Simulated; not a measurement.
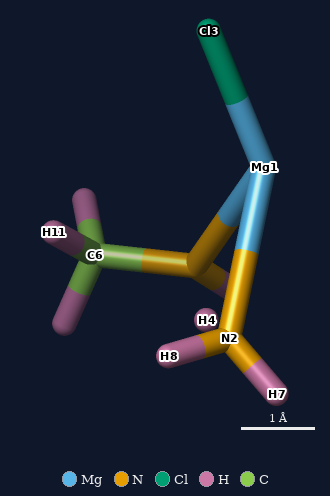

Fig. 1: The structure as given in the input (stick view, seen at a tilt; atoms are numbered from 1 in the order of the input). Sticks mark near contacts. Bond lengths as drawn: Cl–Mg 2.15 Å, C–H 1.09 to 1.10 Å, C–N 1.44 Å, H–N 1.01 to 1.02 Å and Mg–N 2.47 to 2.48 Å.

## Geometry relaxation, with input and output: CH7ClMgN2

CH7ClMgN2, computed with RKS revPBE/def2-SVP.

The input holds or restrains some coordinates. It belongs to a series of runs on one base structure; here: pulled along the bonds that form and break, towards end B. Figures and captions count atoms from 1; the log counts them from 0 in places.

### The program's output
```
The last accepted step is kept in [file] (removed where the run ends without a failure and the disk answers)
Engine: dft, x86_64-unknown-linux-gnu
Functional definition: revPBE
  parameter kappa = 1.245
  parameter beta = 0.06672455060314922
  exchange = pbe_x(kappa = kappa, mu = beta*pi^2/3)
  correlation = pbe_c(beta = beta)
1282 factors; their error is unknown
mean field evaluation 1: about -22070.4762 eV, gradient 8.3e1 eV
mean field evaluation 2: about -21958.7109 eV, gradient 1.9e2 eV
mean field evaluation 4: about -22085.5013 eV, gradient 2.0e1 eV
mean field evaluation 8: about -22086.4431 eV, gradient 9.9e-2 eV
mean field evaluation 16: about -22086.3725 eV, gradient 2.0e-4 eV
mean field -22086.37253800 eV, -811.6592200905 hartree, gradient 1.5e-5 eV, S^2 0.000000; 0 other end points of the search recorded, 0 dependent functions left out
the calculation of the forces begins
reference -22086.37260268 eV, -811.6592224673 hartree; 28, 28 occupied and 85, 85 virtual orbitals, 1282 factors
relax step   1: F+E_penalty+E_count = -22086.37253800 eV  Δ(F+E_penalty+E_count) = +0.000e0 eV  max|allowed force component| = 2.547e0 eV/Å  E_restraint = 31.13406104 eV  max|allowed force component, restraints' pulls added| = 2.650e1 eV/Å  Δτ_max = 0.0000 Å  (30 SCF iters, accepted)
  distance Mg 0 - N 4 = 2.4750 Å
  distance H 3 - N 1 = 1.3420 Å
  distance Mg 0 - N 1 = 2.4752 Å
  distance H 3 - N 4 = 1.3436 Å
these checks for a lower state are left out or cut short: starts, cluster_reference, orbital_swaps, neighbouring_geometries, increment
1282 factors; their error is unknown
mean field -22085.96892098 eV, -811.6443874385 hartree, gradient 1.0e-5 eV, S^2 0.000000; 0 other end points of the search recorded, 0 dependent functions left out
[... from here on the field's lines of each further geometry are left out, up to the last ...]
relax step   2: F+E_penalty+E_count = -22085.96892098 eV  Δ(F+E_penalty+E_count) = +4.036e-1 eV  max|allowed force component| = 3.804e0 eV/Å  E_restraint = 14.34610500 eV  max|allowed force component, restraints' pulls added| = 1.784e1 eV/Å  Δτ_max = 0.1949 Å  (37 SCF iters, accepted)
relax step   3: F+E_penalty+E_count = -22085.85619899 eV  Δ(F+E_penalty+E_count) = +1.127e-1 eV  max|allowed force component| = 2.956e0 eV/Å  E_restraint = 4.76604106 eV  max|allowed force component, restraints' pulls added| = 7.374e0 eV/Å  Δτ_max = 0.1948 Å  (36 SCF iters, accepted)
relax step   4: F+E_penalty+E_count = -22085.93120004 eV  Δ(F+E_penalty+E_count) = -7.500e-2 eV  max|allowed force component| = 2.149e0 eV/Å  E_restraint = 0.65220047 eV  max|allowed force component, restraints' pulls added| = 3.501e0 eV/Å  Δτ_max = 0.1949 Å  (36 SCF iters, accepted)
relax step   5: F+E_penalty+E_count = -22086.42461009 eV  Δ(F+E_penalty+E_count) = -4.934e-1 eV  max|allowed force component| = 1.491e0 eV/Å  E_restraint = 0.04221187 eV  max|allowed force component, restraints' pulls added| = 1.096e0 eV/Å  Δτ_max = 0.1946 Å  (36 SCF iters, accepted)
relax step   6: F+E_penalty+E_count = -22086.79182859 eV  Δ(F+E_penalty+E_count) = -3.672e-1 eV  max|allowed force component| = 1.138e0 eV/Å  E_restraint = 0.03335368 eV  max|allowed force component, restraints' pulls added| = 5.595e-1 eV/Å  Δτ_max = 0.2000 Å  (35 SCF iters, accepted)
relax step   7: F+E_penalty+E_count = -22086.86294336 eV  Δ(F+E_penalty+E_count) = -7.111e-2 eV  max|allowed force component| = 8.576e-1 eV/Å  E_restraint = 0.03703972 eV  max|allowed force component, restraints' pulls added| = 4.685e-1 eV/Å  Δτ_max = 0.1940 Å  (29 SCF iters, accepted)
relax step   8: F+E_penalty+E_count = -22086.89320800 eV  Δ(F+E_penalty+E_count) = -3.026e-2 eV  max|allowed force component| = 8.632e-1 eV/Å  E_restraint = 0.03561063 eV  max|allowed force component, restraints' pulls added| = 6.579e-1 eV/Å  Δτ_max = 0.1905 Å  (29 SCF iters, accepted)
the calculation of the forces begins
reference -22086.93085246 eV, -811.6797377685 hartree; 28, 28 occupied and 85, 85 virtual orbitals, 1282 factors
relax step   9: F+E_penalty+E_count = -22086.93078203 eV  Δ(F+E_penalty+E_count) = -3.757e-2 eV  max|allowed force component| = 1.094e0 eV/Å  E_restraint = 0.03277505 eV  max|allowed force component, restraints' pulls added| = 7.322e-2 eV/Å  Δτ_max = 0.2000 Å  (30 SCF iters, accepted)
  distance Mg 0 - N 4 = 2.0768 Å
  distance H 3 - N 1 = 1.0312 Å
  distance Mg 0 - N 1 = 3.4061 Å
  distance H 3 - N 4 = 2.3216 Å
1282 factors; their error is unknown
mean field evaluation 96: about -22086.9308 eV, gradient 3.2e-4 eV
```

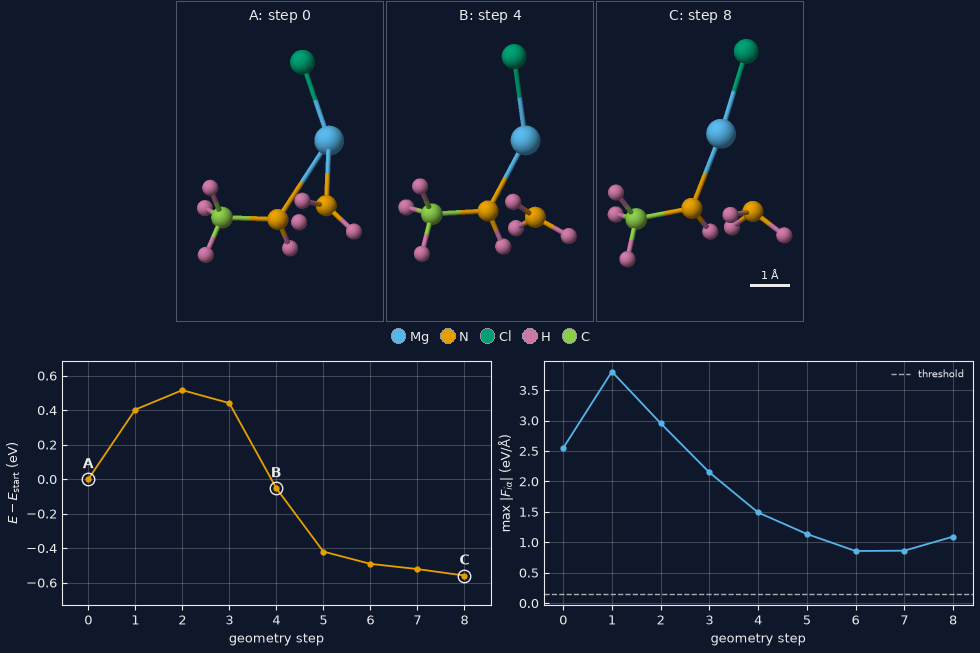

Fig. 2: Frames of the restrained relaxation (ball-and-stick view, seen at a tilt) above the curves, on which the letters mark them (the first geometry is step 0 here and step 1 in the log).

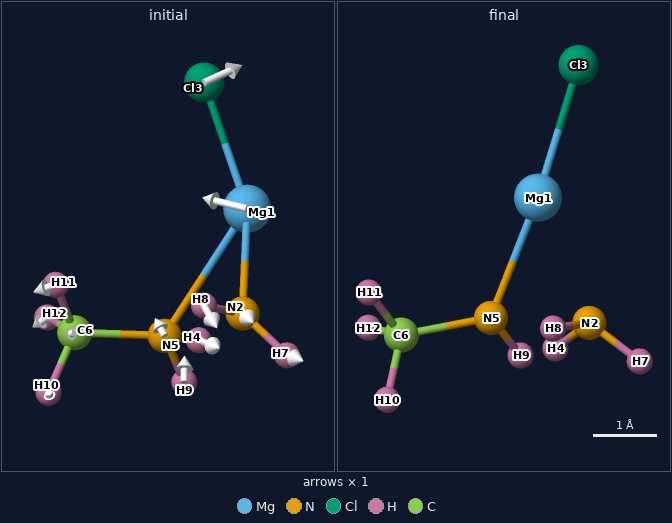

Fig. 3: Before (left) and after (right) the restrained relaxation, at one scale (ball-and-stick view, seen at a tilt). The white arrows give the displacements, at true length. Mg1 moves most after the best rigid fit: 0.86 Å. Largest moves by element: Mg 0.86 Å, Cl 0.75 Å, H 0.75 Å, N 0.44 Å, C 0.23 Å. Among the contacts that change: Mg1–N2 2.475 → 3.406 Å, Mg1–N5 2.475 → 2.077 Å, N2–H4 1.342 → 1.031 Å, Mg1–Cl3 2.146 → 2.225 Å. New bonds form: N2–H4 (1.34 → 1.03 Å). Among the angles that change: Cl3–Mg1–N5 125.9° → 171.7°, Mg1–N5–H9 123.6° → 115.4°, N5–C6–H12 112.5° → 116.0°. Over 8 geometry steps the energy falls by 0.558 eV. The largest force component goes from 2.5 to 1.1 eV/Å. (Atoms are counted from 1 in the order of the input.)

```
mean field -22086.93078203 eV, -811.6797351800 hartree, gradient 1.8e-5 eV, S^2 0.000000; 1 other end points of the search recorded, 0 dependent functions left out
the calculation of the forces begins
reference -22086.93085246 eV, -811.6797377685 hartree; 28, 28 occupied and 85, 85 virtual orbitals, 1282 factors
Total energy: -22086.93085246 eV, -811.6797377685 hartree
Atom 0 at    -0.825127    -1.551508    -0.891387 Å, force     0.645650     0.883771     0.976400 eV/Å
Atom 1 at     1.986525     0.333194    -1.271187 Å, force    -0.197930    -0.278376    -0.203659 eV/Å
Atom 2 at    -1.582751    -2.860866    -2.523267 Å, force    -0.003679    -0.016776    -0.042918 eV/Å
Atom 3 at     1.498952     0.364057    -0.363030 Å, force    -0.155820     0.014375     0.242162 eV/Å
Atom 4 at    -0.363447    -0.414263     0.783942 Å, force    -0.363738    -0.732772    -1.093710 eV/Å
Atom 5 at    -1.234596     0.661593     1.257085 Å, force     0.013892     0.073219     0.050290 eV/Å
Atom 6 at     2.972836     0.123881    -1.071488 Å, force     0.041041    -0.018679    -0.011186 eV/Å
Atom 7 at     1.973585     1.292459    -1.639225 Å, force     0.006369     0.057184    -0.021906 eV/Å
Atom 8 at     0.024058    -0.937514     1.579851 Å, force     0.010682     0.053703     0.055768 eV/Å
Atom 9 at    -0.670990     1.435909     1.837732 Å, force    -0.030277    -0.013779    -0.008390 eV/Å
Atom 10 at    -1.687598     1.203686     0.393166 Å, force     0.035672    -0.018079     0.060588 eV/Å
Atom 11 at    -2.091448     0.349272     1.907807 Å, force    -0.001863    -0.003791    -0.003439 eV/Å
Dipole moment:     0.356801     0.409013     0.449782 e Å
```

### Trajectory as extended XYZ (Å, eV, eV/Å), 9 frames, from step=1 to step=9
```
12
Properties=species:S:1:pos:R:3:forces:R:3 step=1 energy=-22086.37254
Mg   -0.0349   -1.7025   -1.1695    1.6071   2.5474   1.8285
N     1.6321    0.1256   -1.0939   -1.7716  -1.6842   0.6981
Cl   -1.7330   -2.1267   -2.4115   -0.8625  -0.5068  -0.7727
H     0.9123    0.1043    0.0385   -0.0512  -0.1902   0.0249
N    -0.0453   -0.3173    0.8815    0.7825  -0.9502  -1.8441
C    -1.0787    0.6719    1.0820    0.1421  -0.3457   0.1021
H     2.6182    0.0528   -0.8920    0.8226  -0.0371  -0.0117
H     1.4636    0.9921   -1.5860    0.0043   0.5671  -0.5600
H     0.3274   -0.6308    1.7727    0.2128  -0.2448   0.4662
H    -0.7007    1.5286    1.6582    0.0333   0.5730   0.2655
H    -1.4122    1.0331    0.1051   -0.3298   0.3306  -0.4208
H    -1.9488    0.2688    1.6149   -0.5897  -0.0592   0.2240
12
Properties=species:S:1:pos:R:3:forces:R:3 step=2 energy=-22085.96892
Mg   -0.1681   -1.7893   -1.0684    1.5764   2.5276   2.6984
N     1.7173    0.2423   -1.0542   -3.8039  -2.5040   1.7092
Cl   -1.7531   -2.1362   -2.4247   -1.1474  -0.5411  -1.2273
H     1.0484    0.1578   -0.0904    0.7438   0.0247  -0.9233
N    -0.1493   -0.4293    0.8897    1.3763  -0.6335  -1.5154
C    -1.0844    0.6646    1.0840   -0.2348  -0.8726  -0.0092
H     2.6618    0.0649   -0.8913    2.4248   0.0119   0.1886
H     1.4752    1.0247   -1.6030    0.0570   1.5060  -1.0428
H     0.3240   -0.6362    1.7787   -0.1145  -0.3089  -0.0241
H    -0.6974    1.5293    1.6591    0.2693   0.1678   0.1138
H    -1.4154    1.0349    0.1026   -0.2785   0.2701  -0.2716
H    -1.9589    0.2726    1.6180   -0.8687   0.3520   0.3038
12
Properties=species:S:1:pos:R:3:forces:R:3 step=3 energy=-22085.85620
Mg   -0.2800   -1.8517   -0.9608    1.1754   2.4331   2.9562
N     1.7783    0.3321   -1.0286   -2.1260  -1.9899   0.2215
Cl   -1.7681   -2.1430   -2.4435   -0.9522  -0.4885  -1.2510
H     1.1919    0.2391   -0.1938   -0.4488  -0.0964   0.8182
N    -0.2525   -0.5452    0.9033    1.5586  -0.4407  -0.7023
C    -1.0908    0.6484    1.0834   -0.4528  -0.9989  -0.1445
H     2.7073    0.0657   -0.8902    2.2127   0.0480  -0.0658
H     1.4771    1.0534   -1.6235    0.1729   1.4752  -1.2021
H     0.3206   -0.6424    1.7730   -0.3916  -0.4459  -0.7089
H    -0.6911    1.5243    1.6574    0.4041  -0.2945  -0.0845
H    -1.4185    1.0368    0.1005   -0.2132   0.1677  -0.1356
H    -1.9743    0.2824    1.6230   -0.9389   0.6307   0.2988
12
Properties=species:S:1:pos:R:3:forces:R:3 step=4 energy=-22085.93120
Mg   -0.4058   -1.8994   -0.8199    0.5756   2.0677   2.1489
N     1.8552    0.4209   -1.0292   -0.7535  -1.1514  -0.6558
Cl   -1.7851   -2.1577   -2.4747   -0.3774  -0.3717  -0.7112
H     1.2936    0.3243   -0.2280   -1.2481  -0.2563   1.8632
N    -0.3301   -0.6467    0.9209    1.2652   0.1187  -0.1956
C    -1.1063    0.6152    1.0790   -0.4271  -0.7290  -0.1067
H     2.7731    0.0744   -0.9094    1.4705   0.1680  -0.4085
H     1.4987    1.0926   -1.6669    0.4310   0.8736  -0.9728
H     0.3138   -0.6664    1.7512   -0.4719  -0.5840  -0.8658
H    -0.6740    1.4962    1.6457    0.3802  -0.6960  -0.2323
H    -1.4237    1.0361    0.0990   -0.1166  -0.0416  -0.0392
H    -2.0093    0.3106    1.6325   -0.7279   0.6019   0.1758
12
Properties=species:S:1:pos:R:3:forces:R:3 step=5 energy=-22086.42461
Mg   -0.5575   -1.8563   -0.7058    0.3019   1.4907   1.2224
N     1.9114    0.4479   -1.0629   -0.8221  -1.0942  -0.2815
Cl   -1.7928   -2.2239   -2.5191    0.0472  -0.2250  -0.1077
H     1.3558    0.3781   -0.2294   -0.5219  -0.0282   0.8946
N    -0.3311   -0.6455    0.9669    0.1866  -0.4113  -0.7635
C    -1.1788    0.5694    1.0899    0.9271  -0.0897   0.4825
H     2.8604    0.1436   -0.9641    0.7699   0.2946  -0.2614
H     1.5909    1.1372   -1.7188    0.4084   0.5123  -0.4293
H     0.3272   -0.7527    1.7708   -0.7033   0.0148  -0.5804
H    -0.6116    1.3998    1.6214   -0.4106  -0.4075  -0.2297
H    -1.4489    1.0037    0.0976   -0.0565  -0.1736   0.0090
H    -2.1250    0.3986    1.6535   -0.1267   0.1172   0.0450
12
Properties=species:S:1:pos:R:3:forces:R:3 step=6 energy=-22086.79183
Mg   -0.7216   -1.7420   -0.7052    0.6245   1.1377   1.0121
N     1.9560    0.3130   -1.1855   -0.2042  -0.5473  -0.3257
Cl   -1.7584   -2.3337   -2.5879    0.0285  -0.1324   0.0146
H     1.4406    0.3779   -0.2981   -0.0824   0.0385   0.2712
N    -0.2875   -0.5517    0.9379   -0.1680  -0.6569  -0.5268
C    -1.2085    0.5726    1.1675    0.3010  -0.0408  -0.3972
H     2.9636    0.2505   -0.9906   -0.1037   0.1542  -0.0236
H     1.7669    1.1587   -1.7347    0.1528   0.0821   0.0717
H     0.2197   -0.7837    1.8141   -0.3163  -0.1066  -0.4904
H    -0.6764    1.4355    1.6420   -0.1792   0.0042   0.0169
H    -1.5681    0.9419    0.1709   -0.0513   0.0734   0.2504
H    -2.1262    0.3608    1.7694   -0.0017  -0.0061   0.1268
12
Properties=species:S:1:pos:R:3:forces:R:3 step=7 energy=-22086.86294
Mg   -0.7544   -1.6629   -0.7454    0.4706   0.8576   0.7126
N     2.0064    0.2789   -1.2743   -0.0152   0.3953  -0.3037
Cl   -1.7208   -2.5240   -2.5848    0.1270   0.0131   0.2095
H     1.4805    0.2957   -0.3833   -0.0832   0.0728   0.2116
N    -0.2950   -0.4927    0.9041   -0.2544  -0.7489  -0.8085
C    -1.2211    0.6092    1.1978   -0.1212   0.0251   0.1144
H     3.0050    0.2925   -1.0107   -0.0810  -0.1938   0.0069
H     1.8709    1.2248   -1.6939   -0.0890  -0.4685   0.1775
H     0.1043   -0.8887    1.7780   -0.2308   0.2078  -0.4154
H    -0.7221    1.4687    1.7060    0.1062   0.0368   0.0336
H    -1.6530    1.0458    0.2584    0.1212  -0.1788   0.1412
H    -2.1006    0.3526    1.8481    0.0498  -0.0185  -0.0797
12
Properties=species:S:1:pos:R:3:forces:R:3 step=8 energy=-22086.89321
Mg   -0.7916   -1.6310   -0.8287    0.5382   0.8632   0.7887
N     1.9638    0.3196   -1.2358    0.4056   0.2632  -0.0818
Cl   -1.7070   -2.7138   -2.5774    0.1326   0.0848   0.2016
H     1.5064    0.4004   -0.3072   -0.0354  -0.1160   0.0063
N    -0.3216   -0.4709    0.8318   -0.3279  -0.6839  -0.6437
C    -1.2168    0.6315    1.2157   -0.0360  -0.0651  -0.1036
H     2.9836    0.1709   -1.0482   -0.6579   0.0503  -0.1055
H     1.9167    1.2793   -1.6420    0.0136  -0.4621   0.1404
H     0.0946   -0.9056    1.6774   -0.1837   0.1494  -0.3335
H    -0.6782    1.4643    1.7322    0.0342  -0.0199   0.0214
H    -1.6699    1.0943    0.3025    0.0594  -0.0532   0.1353
H    -2.0801    0.3607    1.8797    0.0572  -0.0108  -0.0256
12
Properties=species:S:1:pos:R:3:forces:R:3 step=9 energy=-22086.93078
Mg   -0.8251   -1.5515   -0.8914    0.6456   0.8838   0.9764
N     1.9865    0.3332   -1.2712   -0.1979  -0.2784  -0.2037
Cl   -1.5828   -2.8609   -2.5233   -0.0037  -0.0168  -0.0429
H     1.4990    0.3641   -0.3630   -0.1558   0.0144   0.2422
N    -0.3634   -0.4143    0.7839   -0.3637  -0.7328  -1.0937
C    -1.2346    0.6616    1.2571    0.0139   0.0732   0.0503
H     2.9728    0.1239   -1.0715    0.0410  -0.0187  -0.0112
H     1.9736    1.2925   -1.6392    0.0064   0.0572  -0.0219
H     0.0241   -0.9375    1.5799    0.0107   0.0537   0.0558
H    -0.6710    1.4359    1.8377   -0.0303  -0.0138  -0.0084
H    -1.6876    1.2037    0.3932    0.0357  -0.0181   0.0606
H    -2.0914    0.3493    1.9078   -0.0019  -0.0038  -0.0034
```

This output came from the following input.

### Input
```yaml
crystal:
  periodic: [false, false, false]
  atoms:
    - { symbol: Mg, position_ang: [-0.0349, -1.7025, -1.1695] }
    - { symbol: "N", position_ang: [1.6321, 0.1256, -1.0939] }
    - { symbol: Cl, position_ang: [-1.733, -2.1267, -2.4115] }
    - { symbol: H, position_ang: [0.9123, 0.1043, 0.0385] }
    - { symbol: "N", position_ang: [-0.0453, -0.3173, 0.8815] }
    - { symbol: C, position_ang: [-1.0787, 0.6719, 1.082] }
    - { symbol: H, position_ang: [2.6182, 0.0528, -0.892] }
    - { symbol: H, position_ang: [1.4636, 0.9921, -1.586] }
    - { symbol: H, position_ang: [0.3274, -0.6308, 1.7727] }
    - { symbol: H, position_ang: [-0.7007, 1.5286, 1.6582] }
    - { symbol: H, position_ang: [-1.4122, 1.0331, 0.1051] }
    - { symbol: H, position_ang: [-1.9488, 0.2688, 1.6149] }
basis:
  gaussian: { orbitals: def2-SVP }
hamiltonian:
  xc: revpbe
relax:
  f_tol: 0.15
  max_steps: 25
  restrain:
    - { distance: [0, 4], at: 2.12, k: 30.0 }
    - { distance: [3, 1], at: 1.02, k: 30.0 }
    - { distance: [0, 1], at: 3.42, k: 30.0 }
    - { distance: [3, 4], at: 2.32, k: 30.0 }
```

Launched with:
```bash
dft run input.yaml --threads 2 --pin off --max-ram 3072MiB --backend cpu --events-out ev --progress --plain --runs-dir out
```

### Results in brief

| quantity | value |
| --- | --- |
| outcome | converged under the restraints of the input |
| total energy | −22086.9309 eV |
| mean-field energy | −22086.9309 eV |
| largest force (length of the vector) at the end, held atoms and coordinates included | 1.467 eV/Å |
| hardware | 2 threads of Intel Xeon @ 2.90GHz (Ice Lake), 16 GiB of memory available, shared host |
| wall time | 19 s (CPU time 36 s) |
| peak memory | 0.18 GiB |
